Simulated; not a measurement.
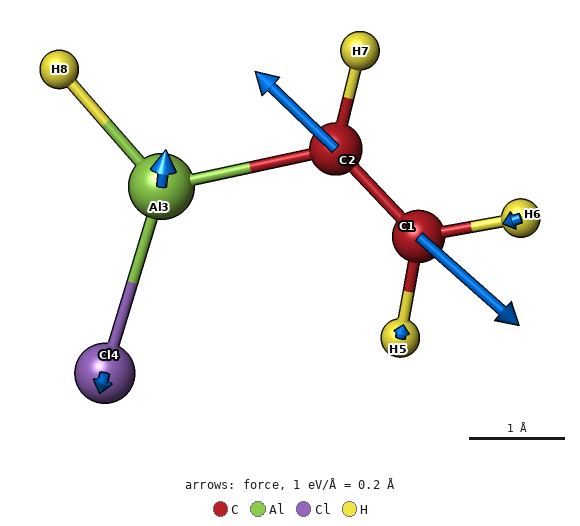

Starting geometry of C$_{2}$H$_{4}$AlCl with the computed forces as blue arrows. The picture is a ball-and-stick view, seen at a tilt.

The run was meant to prepare an end point of a later path (torsion) calculation, from a guessed geometry; whether the relaxed structure still is that end point isn't judged here.

Method: RKS PBE/6-31G.

Input
```yaml
crystal:
  periodic: [false, false, false]
  atoms:
    - { symbol: C, position_ang: [-0.3252, 1.2983, -0.2954] }
    - { symbol: C, position_ang: [0.4298, 0.5016, 0.3412] }
    - { symbol: Al, position_ang: [0.1916, -1.4517, 0.181] }
    - { symbol: Cl, position_ang: [-1.3033, -2.2939, -1.0728] }
    - { symbol: H, position_ang: [-1.1725, 0.9656, -0.9574] }
    - { symbol: H, position_ang: [-0.2357, 2.4307, -0.2092] }
    - { symbol: H, position_ang: [1.255, 0.897, 0.9734] }
    - { symbol: H, position_ang: [1.2524, -2.4048, 0.9835] }
basis:
  gaussian: { orbitals: "6-31G" }
hamiltonian:
  xc: pbe
relax:
  f_tol: 0.015
  max_steps: 40
```

Command:
```bash
dft run input.yaml --threads 1 --pin off --max-ram 2048MiB --backend cpu --events-out ev --progress --plain --runs-dir out
```

**What follows when this structure is relaxed?**

It isn't relaxed: the largest force vector, on C1, is 7.14 eV/Å. The final displacements follow the starting forces only in part (cosine between the two patterns 0.36). After 5 accepted moves (7 points after the start) the energy has fallen by 39.3 kJ/mol. The largest force component goes from 4.9 to 0.008 eV/Å. The line search rejected the trial steps at points 2, 5 of the run, counted from 0. H8 moves most after the best rigid fit: 0.16 Å. Largest moves by element: H 0.16 Å, Al 0.14 Å, Cl 0.08 Å, C 0.07 Å. Near-neighbour distances that change, for instance: Al3–Cl4 2.125 → 2.219 Å, C1–C2 1.269 → 1.357 Å, C1–H6 1.139 → 1.098 Å, Al3–H8 1.636 → 1.606 Å. Among the angles between lasting bonds that change: C2–Al3–H8 117.3° → 128.6°, C2–Al3–Cl4 121.7° → 115.5°, Cl4–Al3–H8 121.0° → 115.9°. Cost: 18 s on 1 thread of Arm Neoverse V2 (shared host), peak memory 0.12 GiB.
